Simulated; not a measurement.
# Scatterers in a linear Rh chain, part 2 of 6

Aim: how strongly do single defects scatter electrons in this chain?

DFT PBEsol, plane waves, PAW; relaxation of a chain's period (the session's first sound run).

So far. Step 2 (Relaxing the period): The cell's length comes to 2.212 Å with an absolute moment of 0.34 μB a cell. That is -16 % against the start, more than a small adjustment.

### 3. Bands of the perfect wire

This step: DFT PBEsol, plane waves, PAW; channels and complex bands of a perfect chain.

At the relaxed period the Bloch states of the perfect chain are found at each energy: those that move forward count the open channels, and those that decay describe how a disturbance dies away inside the wire itself. An energy step of 0.035 eV is under the 0.039 eV that the program asks for its thermal average at 300 K.

Contents of input.yaml:

```yaml
crystal:
  lattice:
    - [7.5, 0.0, 0.0]
    - [0.0, 7.5, 0.0]
    - [0.0, 0.0, 2.211551213]
  atoms:
    - { symbol: Rh, position: [0.5, 0.5, 0.0], spin: 0.34 }
magnetization:
  spin_polarized: true
kpoints:
  mp_grid: { grid: [1, 1, 37] }
scf:
  occupations: { method: fermi_dirac, width: 0.05 }
hamiltonian:
  xc: pbesol
output:
  transmission:
    e_range: [-2, 2]
    de: 0.035
    kmesh: [1, 1]
    reduced_basis: true
    leads: [[0, 0]]
```

Run with:

```
$ dft run input.yaml --threads 4 --pin off --max-ram 8192MiB --backend cpu --events-out ev --progress --plain --runs-dir out
```

Numbers of over 12 decimals in the logs are rounded to 6 here.

Log:

```text
[...]
Crystal: 1 atoms, lattice volume = 124.400 Å³
Basis set: ecut = 420 eV, 2463 PW (Γ)
Bands: 13, of which v1, the nominal top of the filled ones, is band 9 counted from 1 (8 counted from 0)
Symmetry: 16 space group operations
[...]
k-points: 19 of 37
[...]
Starting moments: Σ|m| = 0.34 μB on 1 of 1 site
[...]
SCF iter  10: F=-6335.030723 eV  HF=-6335.030723 eV  |F-HF|=7.28e-12  |Δ(HF+E_count)|=  5.31e-10  Δρ=1.95e-7 (↑1.18e-7 ↓1.95e-7)  dr2=2.73e-11  dr2_m=8.89e-12  M=0.250 μB ∫|m|=0.252 μB  ethr=1.00e-12  ⟨swp⟩=1.2  Hψ=1479  notcnv=0
SCF 1 converged in 10 iterations: F = -6335.030723 eV  dr2 = 2.73e-11
[...]
transmission: 6 of 36 steps passed
transmission: 9 of 36 steps passed
[...]
transmission: 36 of 36 steps passed
SCF converged after 10 iterations
Magnetization: 0.2501 μB (8.6251 up, 8.3749 down)
Absolute magnetization: 0.2516 μB (∫|ρ↑−ρ↓|, with the PAW one-centre terms)
[...]
Per-site moments (μB) at R_I (Å): [(0.195446, 0.912265)]
Free energy (F): -6335.030723 eV
[...]
Internal energy: -6335.008559 eV  (E = F + TS)
E sigma→0 (E₀):  -6335.019641 eV
Entropy (-TS):   -0.022164 eV (-22.164 meV/atom)
Fermi energy:    -2.376117 eV
[...]
--- Band table (eV; the first three rows and the last of 38) ---
  k-point 0 ↑: bands = [... 5 lower, -3.9584, -3.9538, -3.5073, -0.9349, -0.9349, 0.8055, 0.8055, 2.7999]
  k-point 1 ↑: bands = [... 5 lower, -3.9494, -3.9448, -3.4877, -1.0444, -1.0444, 0.8921, 0.8921, 2.8217]
  k-point 2 ↑: bands = [... 5 lower, -3.9226, -3.9182, -3.4290, -1.3257, -1.3257, 1.1078, 1.1078, 2.8873]
  k-point 18 ↓: bands = [... 5 lower, -6.5735, -2.3316, -2.3301, -1.0547, 3.8337, 8.2332, 8.5763, 8.5763]
--- Transmission ---
  basis      : 497 plane waves across, 3 finite elements along
  points     : 1, standing for a mesh of 1 x 1
  filling    : by the input's occupations and mesh, since the crystals that have channels conduct as metals do. If one of these is a semiconductor, that mesh has misplaced its level
  energies   : 115 from -2.000000 to 1.990000 eV about the Fermi level, 0.035000 eV apart; the leads are filled to 0.000000 eV, and channels, transmission and decay are at -0.005000 eV
  crystal 0  : Rh1, at the sites [0, 0], period 2.2116 Å: whole cells are its period
    offset         : up to 0.0000 Å between an atom of the period and one for which it stands
    filled         : 4.2 meV under the level at which it is neutral
    channels       : 4.000000e0 up, 6.000000e0 down
    conductance    : 6.7030e14 S/m² at 300 K; may be off by some 0.0 % by where its bands' edges are placed, 0.4 % from the distance to neutral
```

Wall time 17 s (4 threads of Intel Xeon Platinum 8259CL at 2.50GHz (Skylake/Cascade Lake), shared host); peak memory 0.49 GiB.

This step gave:

- energy at zero smearing: -6335.0196 eV
- total moment: 0.2501 μB
- absolute moment: 0.2516 μB
- channels at the energy nearest the Fermi level, spin up: 4
- channels at the energy nearest the Fermi level, spin down: 6
- conductance of the lead as this run defines it: 4.866 G₀
- band gap: 0 eV

Open channels of the lead against energy, zero at the Fermi level:

| energy (eV) | spin up | spin down |
| --- | --- | --- |
| -2.0000 | 3 | 3 |
| -1.7550 | 3 | 3 |
| -1.5100 | 5 | 3 |
| -1.2650 | 5 | 5 |
| -0.9850 | 6 | 6 |
| -0.7400 | 6 | 6 |
| -0.4950 | 6 | 6 |
| -0.2500 | 6 | 6 |
| -0.0050 | 4 | 6 |
| 0.2400 | 4 | 4 |
| 0.4850 | 4 | 4 |
| 0.7650 | 4 | 4 |
| 1.0100 | 4 | 4 |
| 1.2550 | 3 | 4 |
| 1.5000 | 1 | 3 |
| 1.7450 | 1 | 1 |

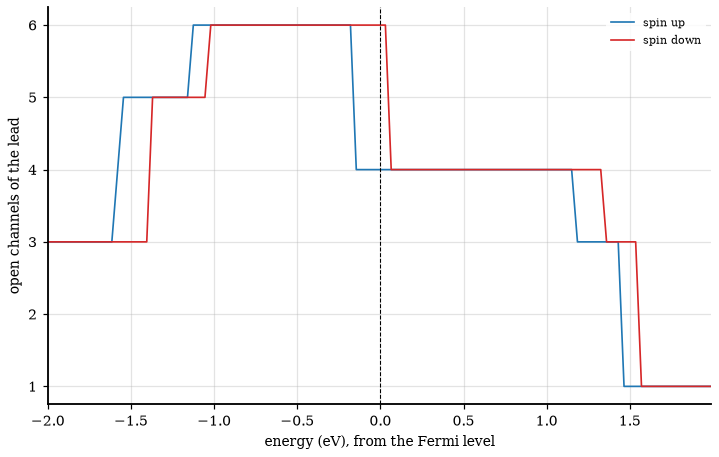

Open channels of the lead against energy.

Spin up; the slowest values at each energy, most degenerate partners merged, listed up to 1.5 1/Å. The Im kz of the slowest decaying states by energy, zero at the Fermi level:

| energy (eV) | decay 1 (Å⁻¹) | decay 2 (Å⁻¹) | decay 3 (Å⁻¹) | decay 4 (Å⁻¹) |
| --- | --- | --- | --- | --- |
| -2.000 | 0.505 | 0.509 | 0.514 | 1.35 |
| -1.510 | 0.339 | 1.30 | 1.34 | 1.48 |
| -0.985 | 1.24 | 1.29 | 1.43 | - |
| -0.495 | 1.19 | 1.24 | 1.38 | - |
| -0.005 | 0.290 | 0.291 | 1.14 | 1.18 |
| 0.485 | 0.534 | 0.535 | 1.09 | 1.12 |
| 1.010 | 0.675 | 0.675 | 1.02 | 1.06 |
| 1.500 | 0.0542 | 0.216 | 0.764 | 0.765 |

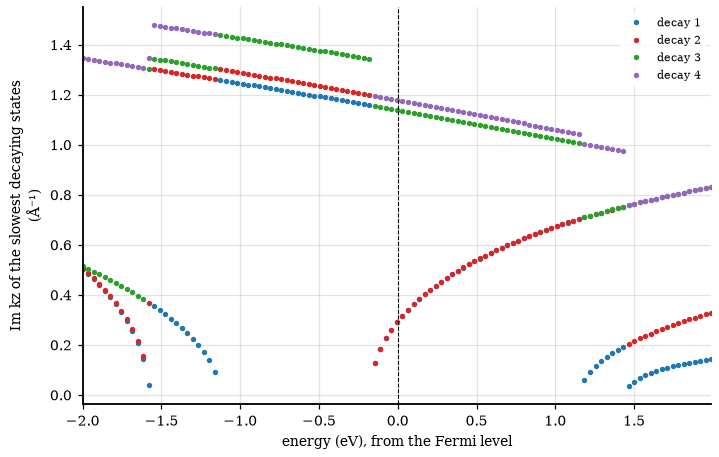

Im kz of the slowest decaying states against energy.

Spin down; the slowest values at each energy, most degenerate partners merged, listed up to 1.5 1/Å. Im kz of the slowest decaying states against energy, zero at the Fermi level:

| energy (eV) | decay 1 (Å⁻¹) | decay 2 (Å⁻¹) | decay 3 (Å⁻¹) | decay 4 (Å⁻¹) |
| --- | --- | --- | --- | --- |
| -2.000 | 0.540 | 0.602 | 0.606 | 1.35 |
| -1.510 | 0.284 | 0.292 | 0.377 | 1.30 |
| -0.985 | 1.25 | 1.29 | 1.43 | - |
| -0.495 | 1.20 | 1.24 | 1.38 | - |
| -0.005 | 1.14 | 1.18 | 1.33 | - |
| 0.485 | 0.442 | 0.442 | 1.09 | 1.13 |
| 1.010 | 0.617 | 0.617 | 1.03 | 1.06 |
| 1.500 | 0.152 | 0.720 | 0.720 | 0.968 |

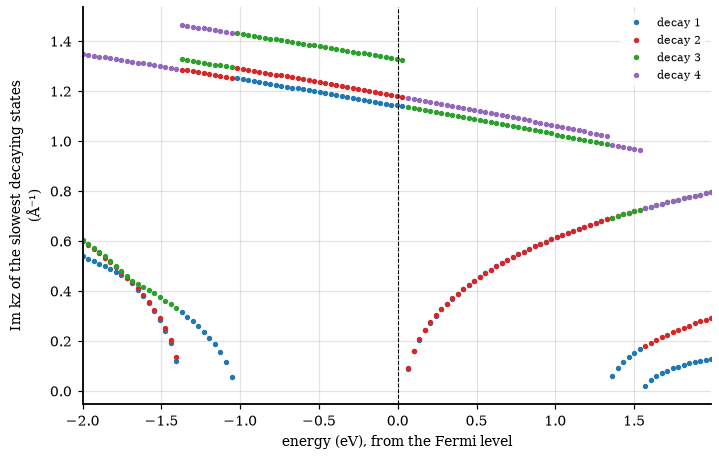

Im kz of the slowest decaying states, plotted against energy.

Site moment by atom:

| atom | site moment (μB) |
| --- | --- |
| Rh1 | 0.195 |

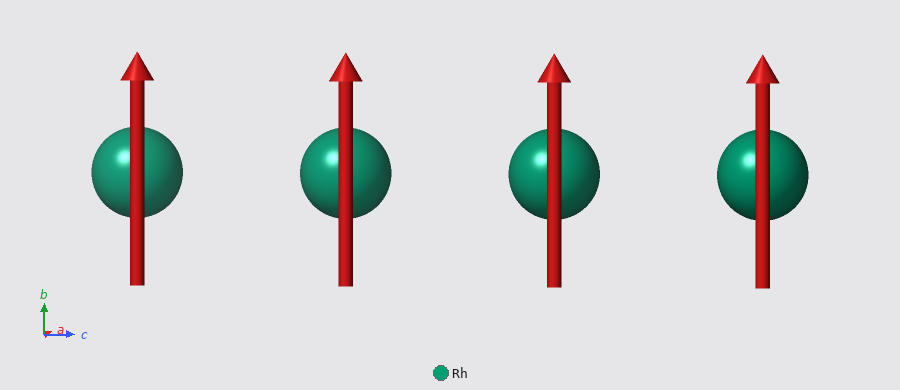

Site moment as arrows, the longest 0.195 μB. Up and down stand for the sign. Arrows give size and sign along the axis of quantisation, drawn up and down the page. 1×1×3 cells are drawn. Some periodic images of atoms are drawn too.

By hand: the program gives 6.7030 × 10^14 S/m² over the cell's cross-section of 56.25 Å² = 5.625 × 10^-19 m², so one cell conducts 3.770 × 10^-4 S. Divided by G0 = 2e²/h = 7.748 × 10^-5 S this is 4.87 G0, a resistance of 2.65 kΩ.

At the computed energy nearest the Fermi level there are 4 spin-up and 6 spin-down channels, and the thermal average gives 4.87 G₀.

### 4. Relaxation of the scattering region, defect one Rh replaced by Mg

This step: DFT PBEsol, plane waves, PAW; relaxation of a junction in a chain, ends held.

System of this step: linear Rh chain, one Rh replaced by Mg. The cell holds 12 atoms: 11 Rh and 1 Mg. Cell: a = 7.500 Å, b = 7.500 Å, c = 26.521 Å, α = 90.0°, β = 90.0°, γ = 90.0°. Regions: held atoms, 7 atoms (7 Rh); free atoms, 5 atoms (4 Rh and 1 Mg). Vacuum lies along a and b. The structure's axis is c.

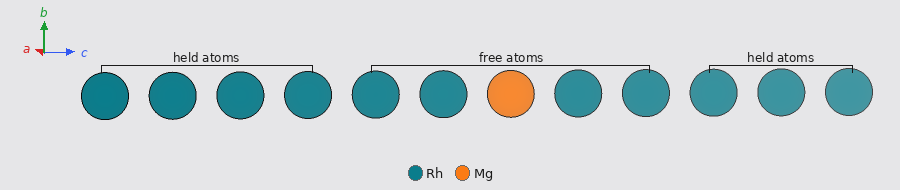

The cell of this step (rhodium blue, magnesium orange).

5 atoms at the defect are free to relax, while 7 stay where the perfect chain has them, so that the ends still repeat as a lead.

Contents of input.yaml:

```yaml
crystal:
  lattice:
    - [7.5, 0.0, 0.0]
    - [0.0, 7.5, 0.0]
    - [0.0, 0.0, 26.5206145564]
  atoms:
    - { symbol: Rh, position: [0.5, 0.5, 0.0], spin: 0.34 }
    - { symbol: Rh, position: [0.5, 0.5, 0.083389893], spin: 0.34 }
    - { symbol: Rh, position: [0.5, 0.5, 0.166779786], spin: 0.34 }
    - { symbol: Rh, position: [0.5, 0.5, 0.250169679], spin: 0.34 }
    - { symbol: Rh, position: [0.5, 0.5, 0.333559572], spin: 0.34 }
    - { symbol: Rh, position: [0.5, 0.5, 0.416949466], spin: 0.34 }
    - { symbol: Mg, position: [0.5, 0.5, 0.5] }
    - { symbol: Rh, position: [0.5, 0.5, 0.583050534], spin: 0.34 }
    - { symbol: Rh, position: [0.5, 0.5, 0.666440428], spin: 0.34 }
    - { symbol: Rh, position: [0.5, 0.5, 0.749830321], spin: 0.34 }
    - { symbol: Rh, position: [0.5, 0.5, 0.833220214], spin: 0.34 }
    - { symbol: Rh, position: [0.5, 0.5, 0.916610107], spin: 0.34 }
magnetization:
  spin_polarized: true
kpoints:
  mp_grid: { grid: [1, 1, 3] }
scf:
  occupations: { method: fermi_dirac, width: 0.05 }
hamiltonian:
  xc: pbesol
relax:
  constraints: [{ sites: [0, 1, 2, 3, 9, 10, 11] }]
  f_tol: 0.03
  max_steps: 40
```

Log:

```text
[...]
Crystal: 12 atoms, lattice volume = 1491.785 Å³
Basis set: ecut = 420 eV, 29233 PW (Γ), exchange–correlation on 108×108×360 points (8 copies of the dense FFT grid, shifted against one another)
Bands: 121, of which v1, the nominal top of the filled ones, is band 99 counted from 1 (98 counted from 0)
Symmetry: 16 space group operations
[...]
k-points: 2 of 3
[...]
Starting moments: Σ|m| = 3.74 μB on 11 of 12 sites
[...]
SCF iter  26: F=-71594.861515 eV  HF=-71594.861516 eV  |F-HF|=6.30e-7  |Δ(HF+E_count)|=   1.98e-6  Δρ=1.11e-5 (↑1.50e-6 ↓1.11e-5)  dr2=1.10e-6  dr2_m=4.87e-7  M=4.951 μB ∫|m|=5.317 μB  ethr=2.91e-9  ⟨swp⟩=2.0  Hψ=1565  notcnv=0
SCF 1 converged in 26 iterations: F = -71594.861515 eV  dr2 = 1.10e-6
[...]
relax step   1: F+E_penalty+E_count = -71594.86151501 eV  Δ(F+E_penalty+E_count) = +0.000e0 eV  max|allowed force component| = 2.428e0 eV/Å  Δτ_max = 0.0000 Å  (26 SCF iters, dr2 threshold 2.25e-5 eV, accepted)
[...]
Starting moments: Σ|m| = 3.74 μB on 11 of 12 sites; this step starts from the density that it was given
[...]
SCF iter   9: F=-71595.345913 eV  HF=-71595.345915 eV  |F-HF|=1.47e-6  |Δ(HF+E_count)|=   8.37e-7  Δρ=6.59e-6 (↑3.92e-6 ↓6.59e-6)  dr2=1.86e-6  dr2_m=1.52e-7  M=4.463 μB ∫|m|=4.652 μB  ethr=1.13e-8  ⟨swp⟩=1.8  Hψ=1177  notcnv=0
SCF 2 converged in 9 iterations: F = -71595.345913 eV  dr2 = 1.86e-6
relax step   2: F+E_penalty+E_count = -71595.34591305 eV  Δ(F+E_penalty+E_count) = -4.844e-1 eV  max|allowed force component| = 1.072e0 eV/Å  Δτ_max = 0.1143 Å  (9 SCF iters, dr2 threshold 1.00e-4 eV, accepted)
SCF iter   1: F=—  HF=-71595.442091 eV  |F-HF|=—  |Δ(HF+E_count)|=         —  Δρ=3.20e-3 (↑3.20e-3 ↓2.91e-3)  dr2=2.53e-1  dr2_m=2.77e-2  M=3.940 μB ∫|m|=4.091 μB  β_m=0.30  ethr=6.63e-4  ⟨swp⟩=4.5  Hψ=999  notcnv=0  defer=20
[...]
SCF iter   9: F=-71595.415213 eV  HF=-71595.415215 eV  |F-HF|=2.27e-6  |Δ(HF+E_count)|=   6.41e-7  Δρ=6.25e-6 (↑6.24e-6 ↓6.25e-6)  dr2=3.32e-6  dr2_m=1.04e-7  M=3.494 μB ∫|m|=3.580 μB  ethr=1.03e-8  ⟨swp⟩=2.0  Hψ=1301  notcnv=0
SCF 3 converged in 9 iterations: F = -71595.415213 eV  dr2 = 3.32e-6
relax step   3: F+E_penalty+E_count = -71595.41521301 eV  Δ(F+E_penalty+E_count) = -6.930e-2 eV  max|allowed force component| = 1.954e-1 eV/Å  Δτ_max = 0.0621 Å  (9 SCF iters, dr2 threshold 7.18e-5 eV, accepted)
[...]
relax step   4: F+E_penalty+E_count = -71595.41715518 eV  Δ(F+E_penalty+E_count) = -1.942e-3 eV  max|allowed force component| = 3.913e-2 eV/Å  Δτ_max = 0.0087 Å  (10 SCF iters, dr2 threshold 2.39e-6 eV, accepted)
SCF iter   1: F=—  HF=-71595.418867 eV  |F-HF|=—  |Δ(HF+E_count)|=         —  Δρ=6.62e-5 (↑6.44e-5 ↓6.62e-5)  dr2=5.16e-5  dr2_m=6.32e-7  M=3.260 μB ∫|m|=3.332 μB  β_m=0.65  ethr=3.99e-7  ⟨swp⟩=3.5  Hψ=826  notcnv=0  defer=20
[...]
SCF iter   7: F=-71595.417193 eV  HF=-71595.417193 eV  |F-HF|=4.49e-8  |Δ(HF+E_count)|=   8.08e-9  Δρ=6.30e-7 (↑5.30e-7 ↓6.30e-7)  dr2=4.93e-8  dr2_m=1.19e-9  M=3.263 μB ∫|m|=3.335 μB  ethr=8.04e-12  ⟨swp⟩=2.0  Hψ=1558  notcnv=0
SCF 5 converged in 7 iterations: F = -71595.417193 eV  dr2 = 4.93e-8
relax step   5: F+E_penalty+E_count = -71595.41719251 eV  Δ(F+E_penalty+E_count) = -3.732e-5 eV  max|allowed force component| = 3.405e-4 eV/Å  Δτ_max = 0.0010 Å  (7 SCF iters, accepted)
an SCF from ferrimagnetic starting moments (0.34, 0.34, 0.34, 0.34, 0.34, -0.34, 0.00, 0.34, 0.34, 0.34, 0.34, 0.34 Bohr magnetons, atom by atom) was not made, so that it is not known whether that order lies lower: the deck asks for what bars it, or types moments that do (magnetization.spin_polarized, in the input reference, names some of the keys), or the run goes by scf.lower_state_search: light, the default, which as a rule tries one only behind a close that has lost an order of both signs, or on which an open d or half-filled 4f shell of a PAW file has lost a moment that was set nearer to Hund's than to what is left; [rest of the remark cut]
SCF converged after 7 iterations
Magnetization: 3.2626 μB (100.1313 up, 96.8687 down)
Absolute magnetization: 3.3208 μB (∫|ρ↑−ρ↓|, with the PAW one-centre terms)
[...]
Per-site moments (μB) at R_I (Å): [(0.265384, 0.912265), (0.276089, 0.912265), (0.189287, 0.912265), (0.113284, 0.866043), (0.204743, 0.866043), (0.278088, 0.882060), (0.00599812, 0.984979), (0.278088, 0.882060), (0.204743, 0.866043), (0.113284, 0.866043), (0.189287, 0.912265), (0.276089, 0.912265)]
Free energy (F): -71595.417193 eV
[...]
Internal energy: -71595.109497 eV  (E = F + TS)
E sigma→0 (E₀):  -71595.263345 eV
Entropy (-TS):   -0.307696 eV (-25.641 meV/atom)
Fermi energy:    -2.258673 eV
[...]
--- Forces (eV/Å), atoms counted from 1 ---
  atom   1  Rh     0.00000000    -0.00000000     0.00000000
  atom   2  Rh     0.00000000     0.00000000    -0.95653490
  atom   3  Rh     0.00000000     0.00000000     0.30269191
  atom   4  Rh     0.00000000     0.00000000    -0.91430227
  atom   5  Rh     0.00000000     0.00000000     0.00034047
  atom   6  Rh     0.00000000     0.00000000     0.00010485
  atom   7  Mg     0.00000000     0.00000000     0.00000000
  atom   8  Rh     0.00000000     0.00000000    -0.00010485
  atom   9  Rh     0.00000000     0.00000000    -0.00034047
  atom  10  Rh     0.00000000     0.00000000     0.91430227
  atom  11  Rh     0.00000000     0.00000000    -0.30269191
  atom  12  Rh     0.00000000     0.00000000     0.95653490
  max |Σ_I F_I| component: 2.22e-16 eV/Å
--- Relaxed structure (5 steps of the walk, 5 accepted, 0 SCFs on fresh bases) ---
  F+E_penalty+E_count = -71595.41719251 eV   max|allowed force component| = 3.405e-4 eV/Å
  atoms:
    - { symbol: Rh, position: [0.5, 0.5, 0.0] }
    - { symbol: Rh, position: [0.5, 0.5, 0.083389893] }
    - { symbol: Rh, position: [0.5, 0.5, 0.166779786] }
    - { symbol: Rh, position: [0.5, 0.5, 0.250169679] }
    - { symbol: Rh, position: [0.5, 0.5, 0.329334] }
    - { symbol: Rh, position: [0.5, 0.5, 0.409963] }
    - { symbol: Mg, position: [0.5, 0.5, 0.5] }
    - { symbol: Rh, position: [0.5, 0.5, 0.590037] }
    - { symbol: Rh, position: [0.5, 0.5, 0.670666] }
    - { symbol: Rh, position: [0.5, 0.5, 0.749830] }
    - { symbol: Rh, position: [0.5, 0.5, 0.833220] }
    - { symbol: Rh, position: [0.5, 0.5, 0.916610107] }
```

Elapsed: 98 s, on 4 threads; peak memory 3.1 GiB.

The steps of the relaxation:

| step | energy less that of the first step (eV) | largest force component (eV/Å) |
| --- | --- | --- |
| 1 | 0.0000 | 2.4281 |
| 2 | -0.4844 | 1.0719 |
| 3 | -0.5537 | 0.1954 |
| 4 | -0.5556 | 0.0391 |
| 5 | -0.5557 | 0.0003 |

Forces are held to the 16 operations that the run works with; a distortion that breaks them can't arise in this run.

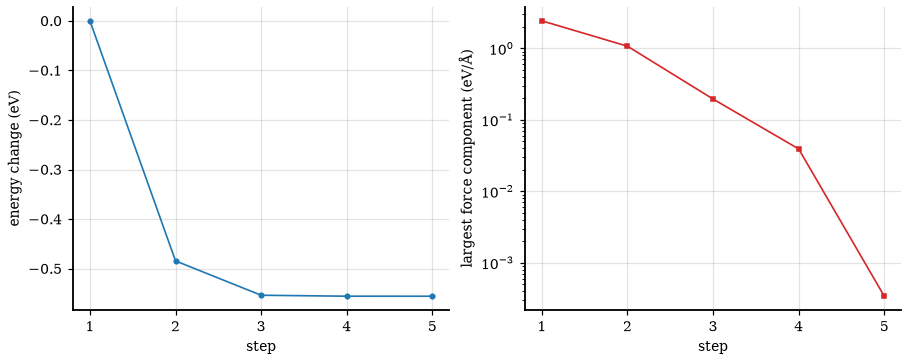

Energy and largest force along the relaxation.

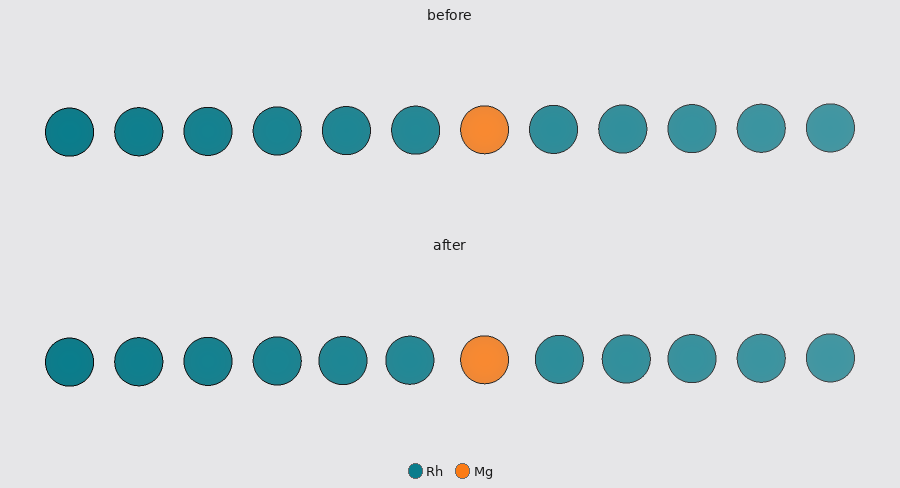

Before and after, at one scale.

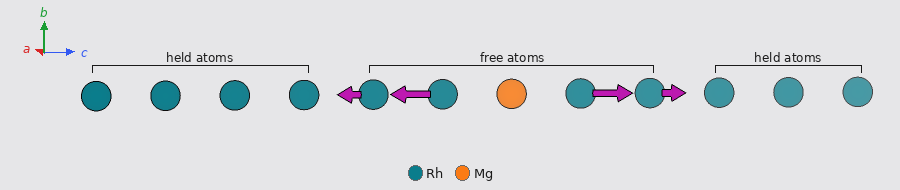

Displacements in the relaxation, exaggerated; the longest in the cell stands for 0.19 Å.

The atoms that moved most (Å):

```
atom     dx     dy      dz  length
 Rh8  0.000  0.000   0.185   0.185
 Rh6  0.000  0.000  -0.185   0.185
 Rh9  0.000  0.000   0.112   0.112
 Rh5  0.000  0.000  -0.112   0.112
```

This step gave:

| Quantity | Value |
| --- | --- |
| energy at zero smearing | -71595.2633 eV |
| total moment | 3.263 μB |
| absolute moment | 3.321 μB |

Site moment by atom:

| atom | site moment (μB) |
| --- | --- |
| Rh1 | 0.265 |
| Rh2 | 0.276 |
| Rh3 | 0.189 |
| Rh4 | 0.113 |
| Rh5 | 0.205 |
| Rh6 | 0.278 |
| Mg7 | 0.006 |
| Rh8 | 0.278 |
| Rh9 | 0.205 |
| Rh10 | 0.113 |
| Rh11 | 0.189 |
| Rh12 | 0.276 |

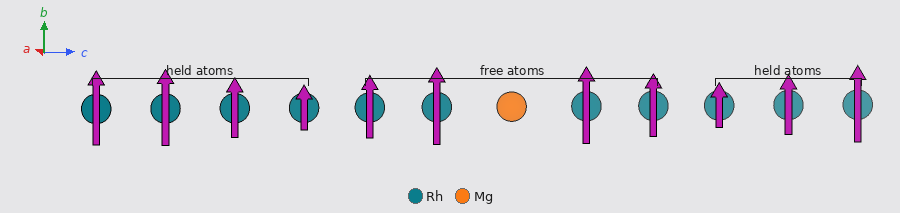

Site moment as arrows, the longest 0.278 μB. Up and down stand for the sign. Arrows give size and sign along the axis of quantisation, drawn up and down the page. Each arrow also spans its atom, so small moments look longer than they are.

The largest force component on a free atom ends at 0.000 eV/Å, under the limit of 0.03. Mg ends nearest to Rh at 2.39 Å and Rh at 2.39 Å.

(Continued in part 3 of 6.)

[Logs are printed without paths, hosts, clocks, repeated set-up lines and the standing remarks that a program may print on its own settings, such as how far it seeks lower states.]

[Hosts, paths, dates, database ids (printed as entryN), source tags and the programs' standing remarks are cut or masked in the printed files.]
